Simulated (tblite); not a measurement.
**Run report: C6H7NO, molecular dynamics**

System: C6H7NO.
Method: GFN2-xTB Langevin dynamics, gas phase (tblite 0.8.0).

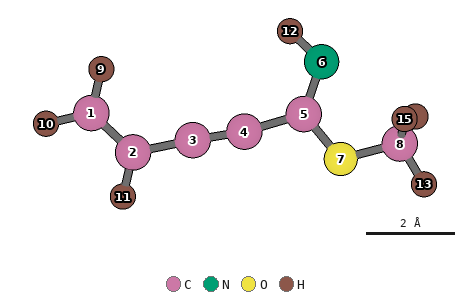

*The input geometry (ball-and-stick view, seen on its broad side; atoms are numbered from 1 in the order of the input).*

Bond lengths as drawn: C–C 1.21 to 1.43 Å, C–H 1.08 to 1.09 Å, C–N 1.27 Å, C–O 1.34 to 1.41 Å and H–N 1.01 Å.

The input:
```
{"job": {"kind": "md", "xc": "GFN2-xTB", "basis": "xTB", "temperature": 300, "steps": 2000, "every": 50}, "charge": 0, "multiplicity": 1}
C     -3.751951    -0.427050    -0.175451
C     -2.700158    -0.928339    -0.816202
C     -1.382249    -0.490999    -0.587277
C     -0.235102    -0.154580    -0.411639
C      1.057383     0.381571    -0.117324
N      1.278141     1.480702     0.478793
O      2.064510    -0.396664    -0.532048
C      3.360302     0.087242    -0.241764
H     -3.645160     0.352044     0.561318
H     -4.749142    -0.784615    -0.366605
H     -2.810468    -1.713460    -1.554281
H      0.445545     1.991093     0.748447
H      4.055687    -0.636861    -0.660237
H      3.508957     1.071276    -0.691409
H      3.499293     0.176629     0.838113
```

The first line tells a small driver script what to run in tblite; the rest is the geometry in Å.

Launch command:
```bash
OMP_NUM_THREADS=1 python <driver script> task.json out
```

Output:
```
t/fs     T/K      E/eV
    0.0   239.3   -633.71110
   25.0   132.1   -633.32396
   50.0   171.2   -633.41299
   75.0   225.7   -633.44552
  100.0   150.8   -633.20212
  125.0   213.7   -633.32154
  150.0   226.4   -633.34658
  175.0   217.6   -633.24647
  200.0   252.3   -633.33212
  225.0   189.5   -633.18835
  250.0   220.6   -633.15390
  275.0   307.8   -633.21453
  300.0   313.3   -633.05380
  325.0   391.7   -633.18069
  350.0   439.3   -633.31794
  375.0   334.1   -633.08976
  400.0   390.0   -633.13429
  425.0   373.9   -633.22450
  450.0   498.2   -633.23341
  475.0   274.7   -632.89332
  500.0   424.9   -633.19645
  525.0   425.1   -633.10626
  550.0   382.4   -633.04516
  575.0   401.2   -632.92229
  600.0   389.5   -632.97966
  625.0   472.8   -633.06132
  650.0   428.4   -633.07338
  675.0   362.2   -633.12976
  700.0   464.8   -632.98006
  725.0   480.3   -632.97401
  750.0   362.6   -632.93880
  775.0   430.8   -633.07523
  800.0   340.0   -633.10346
  825.0   363.3   -633.26643
  850.0   268.3   -633.10513
  875.0   332.1   -633.33667
  900.0   301.7   -633.13937
  925.0   342.6   -633.13831
  950.0   361.0   -633.41561
  975.0   214.7   -633.17406
 1000.0   333.2   -633.08676
```

Trajectory as extended XYZ (Å, eV, eV/Å), 7 of the 41 frames kept, from step=0 to step=40:
```
15
Properties=species:S:1:pos:R:3:forces:R:3 step=0 time_fs=0.0 energy=-633.71110 temperature=239.3
C    -3.7520   -0.4270   -0.1755    0.0028  -0.0030  -0.0038
C    -2.7002   -0.9283   -0.8162    0.0055   0.0003  -0.0016
C    -1.3822   -0.4910   -0.5873   -0.0021  -0.0022  -0.0016
C    -0.2351   -0.1546   -0.4116    0.0017   0.0062   0.0043
C     1.0574    0.3816   -0.1173   -0.0019   0.0006   0.0062
N     1.2781    1.4807    0.4788    0.0000   0.0022   0.0024
O     2.0645   -0.3967   -0.5320   -0.0054  -0.0048   0.0040
C     3.3603    0.0872   -0.2418   -0.0064  -0.0020  -0.0057
H    -3.6452    0.3520    0.5613   -0.0044  -0.0067  -0.0055
H    -4.7491   -0.7846   -0.3666    0.0027   0.0067   0.0030
H    -2.8105   -1.7135   -1.5543    0.0026   0.0027   0.0038
H     0.4455    1.9911    0.7484   -0.0037  -0.0010   0.0013
H     4.0557   -0.6369   -0.6602   -0.0004  -0.0027   0.0013
H     3.5090    1.0713   -0.6914    0.0043   0.0010  -0.0015
H     3.4993    0.1766    0.8381    0.0048   0.0027  -0.0066
15
Properties=species:S:1:pos:R:3:forces:R:3 step=7 time_fs=175.0 energy=-633.24647 temperature=217.6
C    -3.6860   -0.8523   -0.3054    0.1066   0.4915  -1.0631
C    -2.6073   -0.7395   -1.0612    0.5537   0.2670  -0.3176
C    -1.3078   -0.3080   -0.7157    0.2907   0.3956   0.6566
C    -0.2457    0.1949   -0.4018   -1.6586  -0.2459  -0.2445
C     1.0620    0.5776    0.0065   -0.3860  -2.3952  -2.1080
N     1.4265    1.4341    0.8097    1.0040   1.3838   1.2895
O     1.8723   -0.2831   -0.6492    1.7028   0.0947   0.5729
C     3.2217   -0.3426   -0.1257   -0.4539   0.8150   1.0023
H    -3.7149   -0.4943    0.6591    0.1325   0.2384   2.0156
H    -4.6368   -1.0218   -0.7445   -0.4482  -0.4867  -0.2987
H    -2.6968   -0.9252   -2.1058    0.0154  -0.4048  -0.7502
H     0.6624    1.9781    1.1548   -0.3240   0.4854   0.4351
H     3.9091   -0.8427   -0.7850   -0.1856  -0.0406  -0.5879
H     3.5842    0.6989    0.1128   -0.3627  -0.9650  -0.2802
H     3.1907   -0.9271    0.8181    0.0134   0.3667  -0.3217
15
Properties=species:S:1:pos:R:3:forces:R:3 step=13 time_fs=325.0 energy=-633.18069 temperature=391.7
C    -3.7360   -0.4045   -0.9563    3.3132   1.2597   0.1820
C    -2.5459   -0.2642   -1.6071   -0.8626  -0.1010   2.2556
C    -1.3636   -0.0742   -0.8510    1.8479   0.0953   0.3774
C    -0.2797    0.0873   -0.2918   -1.7919  -0.0510  -1.1926
C     1.0481    0.3027    0.1896   -0.0149   0.9736   2.2564
N     1.4378    1.0953    1.1435   -0.3303  -1.2100  -1.6572
O     1.8910   -0.5509   -0.3314    1.6449  -0.8646  -1.0720
C     3.2357   -0.4531    0.1495   -0.1352   0.1739   0.9620
H    -3.6571   -0.2041    0.1152   -0.6842  -0.4725  -0.4292
H    -4.5936   -0.3190   -1.5189   -1.7376  -0.3672  -0.5125
H    -2.4159   -0.3018   -2.6525    0.0079  -0.1100  -0.8847
H     0.6783    1.5972    1.5359   -0.6559   0.7338   0.4509
H     3.8244   -1.3600    0.0106   -0.4740  -0.0450  -0.5678
H     3.7736    0.4201   -0.2359   -0.2850  -0.1606  -0.1903
H     3.1455   -0.3163    1.2355    0.1576   0.1456   0.0221
15
Properties=species:S:1:pos:R:3:forces:R:3 step=20 time_fs=500.0 energy=-633.19645 temperature=424.9
C    -3.5524    1.1143   -0.8607    1.9579  -1.8723  -0.2243
C    -2.6520    0.2288   -1.3781   -0.9209   0.4380  -0.6481
C    -1.3504    0.0690   -0.8646    2.0871  -0.0072   1.2699
C    -0.2387   -0.0204   -0.3232   -3.2920  -0.2066  -2.2321
C     1.0892   -0.1171    0.1197   -1.2222   1.8210   1.7273
N     1.4264    0.5884    1.1449    0.9916  -1.0543  -0.1903
O     1.9006   -0.8811   -0.5488    0.7104  -0.3816   0.1341
C     3.1102   -1.0831    0.1741    0.3251  -0.1557  -1.6675
H    -3.2374    1.5794    0.0413    0.0071   0.5553   0.4592
H    -4.5629    1.2305   -1.1326   -0.5583   0.0256  -0.5814
H    -2.8092   -0.3812   -2.3146   -0.1498   0.7398   1.0613
H     0.6925    1.0173    1.6718   -0.4428   0.3810  -0.1695
H     3.4222   -0.1763    0.6651    0.2512   0.2704  -0.0622
H     2.9832   -1.8588    0.8804   -0.2799  -0.7980   0.9788
H     3.7678   -1.4576   -0.6081    0.5357   0.2446   0.1450
15
Properties=species:S:1:pos:R:3:forces:R:3 step=27 time_fs=675.0 energy=-633.12976 temperature=362.2
C    -3.3115    1.4805   -0.4910   -0.7007  -2.1794  -0.2522
C    -2.8390    0.2397   -0.6206    0.3495  -0.4444  -0.2271
C    -1.4389    0.0186   -0.5374    0.7093   0.5705  -0.2394
C    -0.2191    0.1152   -0.5736   -1.6910  -0.3496   0.2559
C     1.0906   -0.0711   -0.0689    0.7309  -0.1409   0.1880
N     1.5425    0.4731    0.9857    1.4365  -1.2771  -0.9711
O     1.8046   -0.9861   -0.7832   -1.2157   0.8782   0.0653
C     3.0745   -1.3448   -0.3247    0.9386   1.9630  -3.8821
H    -2.6920    2.2672   -0.3151    1.6969   1.8417   0.4036
H    -4.3299    1.7317   -0.5219   -1.1249  -0.0557  -0.1478
H    -3.4240   -0.6721   -0.8210    0.0768   0.7067   0.1754
H     1.0886    1.1885    1.4829   -1.0153   0.6499   0.2596
H     3.7516   -0.4526   -0.3589   -0.3627  -0.5476   0.2551
H     2.9841   -1.7205    0.5917    0.0943  -1.5814   3.7092
H     3.4206   -2.0544   -1.0893    0.0774  -0.0339   0.4079
15
Properties=species:S:1:pos:R:3:forces:R:3 step=33 time_fs=825.0 energy=-633.26643 temperature=363.3
C    -3.4563    1.4164    0.1317    0.5704  -1.4238   0.2956
C    -2.8630    0.2080   -0.0046   -0.7699   0.8764   0.1705
C    -1.4866    0.0126   -0.2311    0.4628   0.2826   0.5671
C    -0.2834   -0.0858   -0.0819   -0.2094  -0.4919  -0.6170
C     1.1469   -0.0898   -0.2367    0.0109  -0.8756   0.0917
N     1.8403    0.9229    0.0571    0.3066   0.5578   0.5574
O     1.7106   -1.2542   -0.6732    0.0679   1.3246  -0.0257
C     3.0816   -1.2390   -1.1373   -0.7779  -1.3752   1.0569
H    -2.9130    2.3197    0.1081    0.7014   0.6363  -0.2992
H    -4.4675    1.5726    0.4420   -0.3856  -0.4320  -0.1513
H    -3.4369   -0.7059    0.1153   -0.0324   0.0892  -0.1377
H     1.3045    1.6436    0.5565    0.2870  -0.1218  -0.5712
H     3.2001   -0.5883   -1.9771    0.0746   0.3106  -0.3845
H     3.8680   -1.0863   -0.3819   -0.6444   0.5746   0.0987
H     3.1538   -2.3039   -1.3690    0.3381   0.0682  -0.6510
15
Properties=species:S:1:pos:R:3:forces:R:3 step=40 time_fs=1000.0 energy=-633.08676 temperature=333.2
C    -3.6233    1.1022    0.6125    0.1082  -1.5486   0.3630
C    -2.7320    0.1258    0.4455    0.7848  -1.0484   1.1138
C    -1.3620    0.2518    0.0447   -1.1795   0.0495  -0.0731
C    -0.1970    0.1834   -0.2636   -0.3741   0.3664   0.6027
C     1.1999    0.0587   -0.4471    1.1977   0.5854  -0.5240
N     2.1698    0.8848   -0.3226   -0.2953  -2.8258  -0.6840
O     1.4380   -1.1651   -0.9541    0.8781  -0.3831  -0.0458
C     2.8005   -1.4343   -1.2158    0.4259  -0.8956  -1.7344
H    -3.3602    2.0239    0.2289    0.1393   1.7918  -0.5433
H    -4.5800    0.9985    1.1149    0.3120  -0.1937  -0.3389
H    -2.8549   -0.9051    0.8774   -0.3090   0.9282  -0.5184
H     2.1015    1.6771    0.2204   -0.6959   2.0396   0.8742
H     3.2519   -0.6405   -1.7888   -0.0716   0.6721  -0.3790
H     3.4711   -1.5559   -0.3977   -0.1088  -0.0760   1.3112
H     2.9428   -2.3498   -1.8523   -0.8116   0.5381   0.5760
```

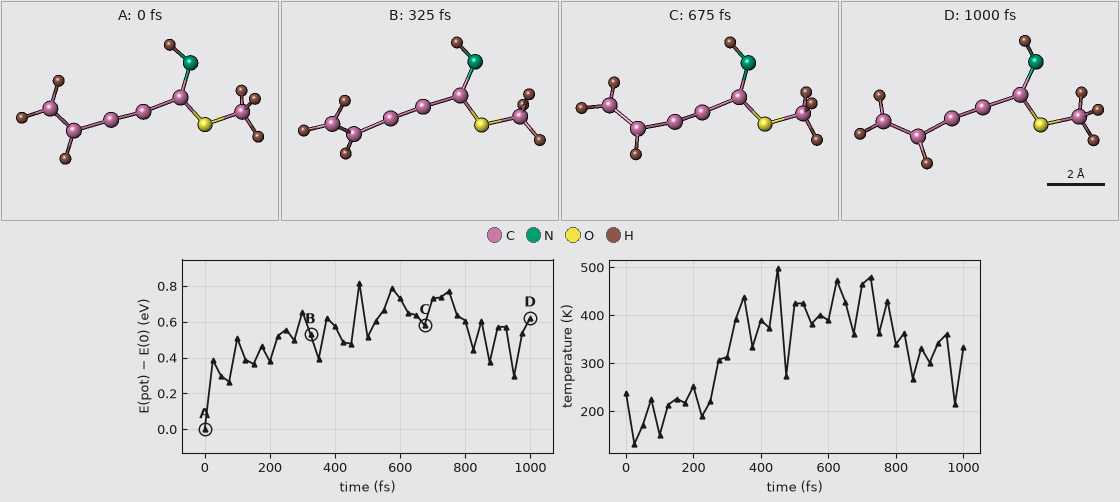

*Frames of the molecular dynamics (ball-and-stick, seen at a tilt) above the curves, on which the letters mark them.*

The trajectory kept here has 41 frames over 1000 fs. The temperature starts at 239 K, ranges from 132 to 498 K and averages 375 K over the second half. The potential energy ends 0.624 eV above its first value. After an unweighted best fit of the last frame on the first, the root-mean-square displacement is 1.00 Å, and H15 has moved furthest (2.08 Å).

Results in brief:

| quantity | value |
| --- | --- |
| outcome | finished |
| mean temperature over the second half | 375 K |
| trajectory | 41 frames kept, 1000 fs |
| hardware | 1 CPU thread, shared host |
| wall time | 37 s |
| peak memory | 0.19 GiB |
